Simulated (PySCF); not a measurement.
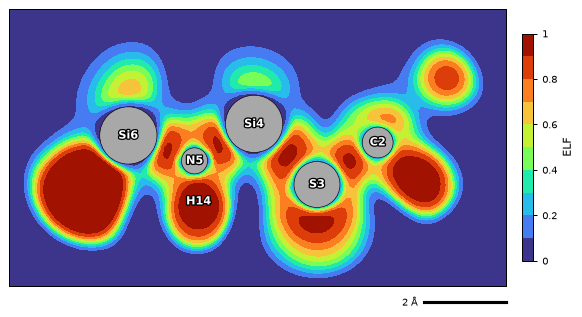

C2H11NSSi2. Electron localisation function on the plane of atoms Si4, N5 and Si6. Grey discs cover the atomic cores.

Geometry: GFN2-xTB.

Method: B3LYP/def2-SVPD, SCF density, gas phase in PySCF.

```
atom    x (Å)    y (Å)    z (Å)
   C  -3.0188  -0.3507   0.4153
   C  -2.3563   0.9009  -0.1249
   S  -0.7812   1.2747   0.7212
  Si   0.5291  -0.1026  -0.2592
   N   2.0930   0.3486   0.2809
  Si   3.5922  -0.4387  -0.0826
   H  -3.9839  -0.4962  -0.0666
   H  -3.1741  -0.2577   1.4874
   H  -2.4009  -1.2257   0.2286
   H  -2.9847   1.7738   0.0471
   H  -2.1501   0.8158  -1.1911
   H   0.3783   0.0817  -1.7022
   H   0.1978  -1.4783   0.1144
   H   2.1244   1.0784   0.9735
   H   3.5846  -0.7039  -1.5193
   H   4.6399   0.4961   0.3180
   H   3.7036  -1.7042   0.6486
```

> Interpret the plot.

The section cuts through C, S, Si, N and H sites. Si–N (1.71 Å): the ELF peaks at about 0.90 between the atoms (a shared but strongly polarised pair). C–S (1.83 Å): the ELF peaks at about 0.90 between the atoms: localised, covalent bonding. Si–S (2.14 Å): the ELF peaks at about 0.95 between the atoms; a shared electron pair. N–H (1.01 Å): the ELF climbs to about 1 towards the hydrogen, as it does in any bond to H: a covalent bond by its length. The ELF also peaks beside S3, away from the bonds: lone-pair regions.

The TDDFT B3LYP/def2-SVPD run behind this (17 atoms in its input) needed 53 s on one thread of Arm Neoverse V1, with a peak memory of 0.88 GiB. The host was shared with other jobs, which can slow a run.
